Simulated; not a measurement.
C₂H₇BGeO

```yaml
atoms:
  - { symbol: B, position_ang: [-1.4303, 0.6791, -0.3722] }
  - { symbol: C, position_ang: [-0.3671, 0.2812, 0.6380] }
  - { symbol: C, position_ang: [1.1065, 0.7377, 0.5672] }
  - { symbol: O, position_ang: [1.8066, -0.3167, -0.1459] }
  - { symbol: Ge, position_ang: [0.3089, -1.3049, -0.4826] }
  - { symbol: H, position_ang: [-2.5598, 0.2274, -0.2797] }
  - { symbol: H, position_ang: [-1.1360, 1.3580, -1.3431] }
  - { symbol: H, position_ang: [-0.6815, -0.1538, 1.6072] }
  - { symbol: H, position_ang: [1.2143, 1.6974, 0.0135] }
  - { symbol: H, position_ang: [1.5524, 0.8703, 1.5783] }
  - { symbol: H, position_ang: [0.2727, -2.6762, 0.2470] }
  - { symbol: H, position_ang: [-0.0099, -1.4547, -1.9937] }
```

Computed with RKS PBE/def2-SVP.

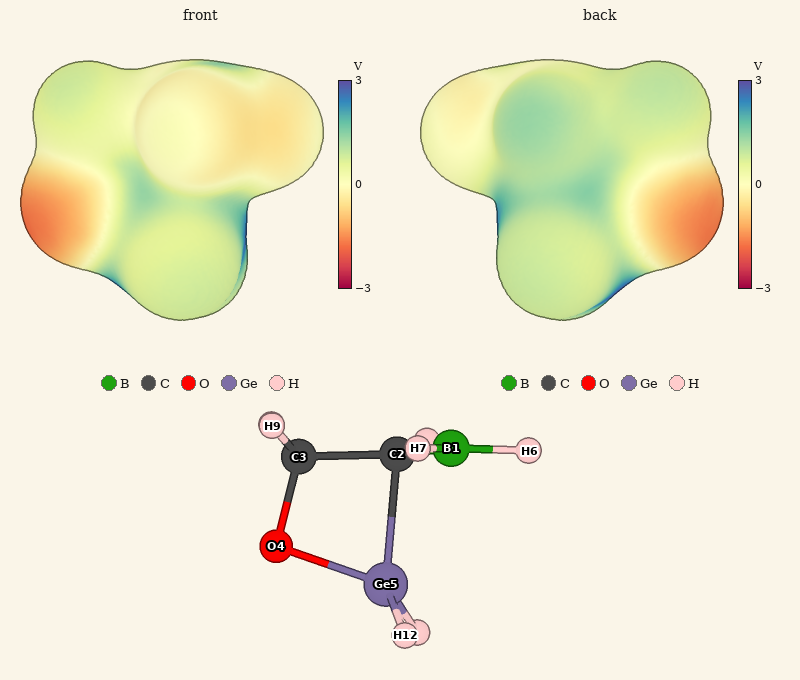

Figure 1. The molecular electrostatic potential painted on the density surface at 0.004 e/bohr³, seen from the front and from behind; the colour scale runs from red (negative) to blue (positive). The bare structure is drawn below in the same view.

Describe the electrostatic potential map.

The most negative region (about −1.7 V) lies over O4, the most positive (about +2.6 V) over Ge5. O4 is a likely acceptor of a hydrogen bond.

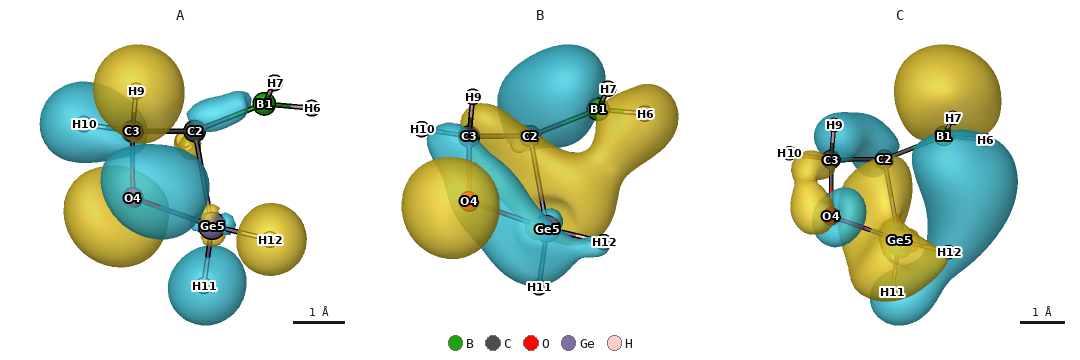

Figure 2. Three frontier orbitals at ±0.08 Å⁻³ᐟ² (yellow and cyan are the two phases), in no order.

Order the three orbitals by energy and name them.

B is the HOMO−1 (−6.73 eV). It lies mainly on O4 (about 40 %), C2 (about 25 %), B1 (about 15 %) and Ge5 (about 10 %). A is the HOMO (−6.10 eV). Its weight (Hirshfeld) is mainly on O4 (about 60 %), C3 (about 10 %), Ge5 (about 5 %) and H9 (about 5 %). C is the LUMO (−1.89 eV). By Hirshfeld shares it lies mainly on B1 (about 40 %), Ge5 (about 20 %), C2 (about 10 %) and O4 (about 10 %).

What is the HOMO–LUMO gap?

4.21 eV between the orbital energies.

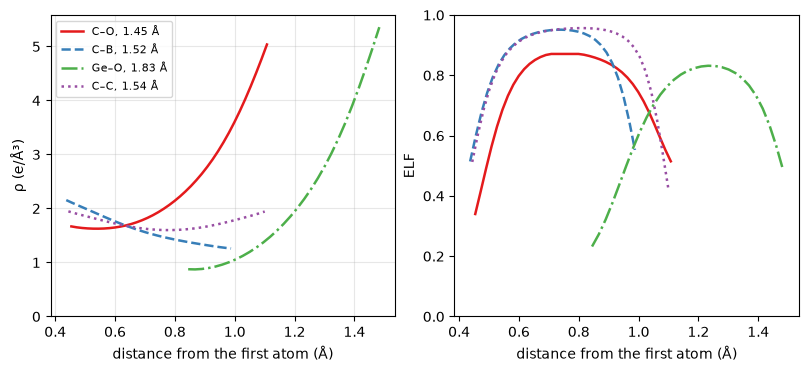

Figure 3. Electron density and ELF along straight lines between neighbouring atoms. The curves leave out the atomic cores.

Compare the contacts.

C–O (1.45 Å): the density is about 1.9 e/Å³ at the midpoint, with its minimum of 1.6 e/Å³ about 0.5 Å from C; the ELF peaks at about 0.85 between the atoms, as expected for a polar covalent bond.
C–B (1.52 Å): ρ at the midpoint is about 1.5 e/Å³; the ELF peaks at about 0.95 between the atoms (localised, covalent bonding).
Ge–O (1.83 Å): ρ at the midpoint is about 0.9 e/Å³; the ELF peaks at about 0.85 in the valence shell of O, 0.6 Å from its nucleus, and is about 0.40 at the midpoint.
C–C (1.54 Å): ρ at the midpoint is about 1.6 e/Å³; the ELF peaks at about 0.95 between the atoms: localised, covalent bonding.

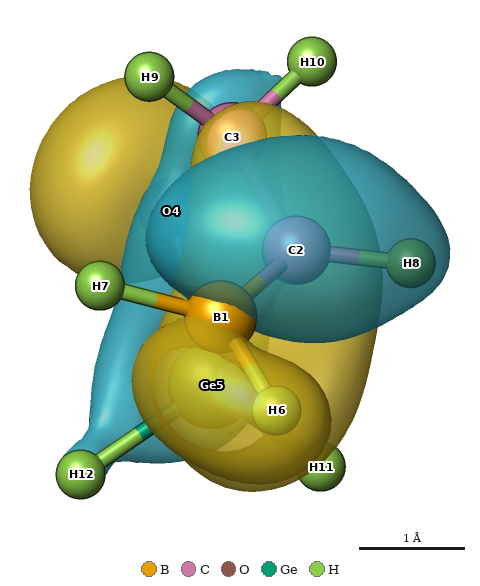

Figure 4. The HOMO−1 at ±0.08 Å⁻³ᐟ² (yellow and cyan are the two phases), seen at an oblique angle.

Where does this orbital lie, and at what energy?

Its weight (Hirshfeld) is mainly on O4 (about 40 %), C2 (about 25 %), B1 (about 15 %) and Ge5 (about 10 %). Its energy is −6.73 eV.

Time and hardware: the PBE/def2-SVP relaxation behind this (12 atoms in its input) needed 37 s on 2 threads of AMD EPYC 7R13 (Zen 3), with a peak memory of 0.19 GiB. Launch command: `dft run input.yaml --threads 2 --pin off --max-ram 3072MiB --backend cpu --events-out ev --progress --plain --runs-dir out`. The host was shared with other jobs. The program was a development build.
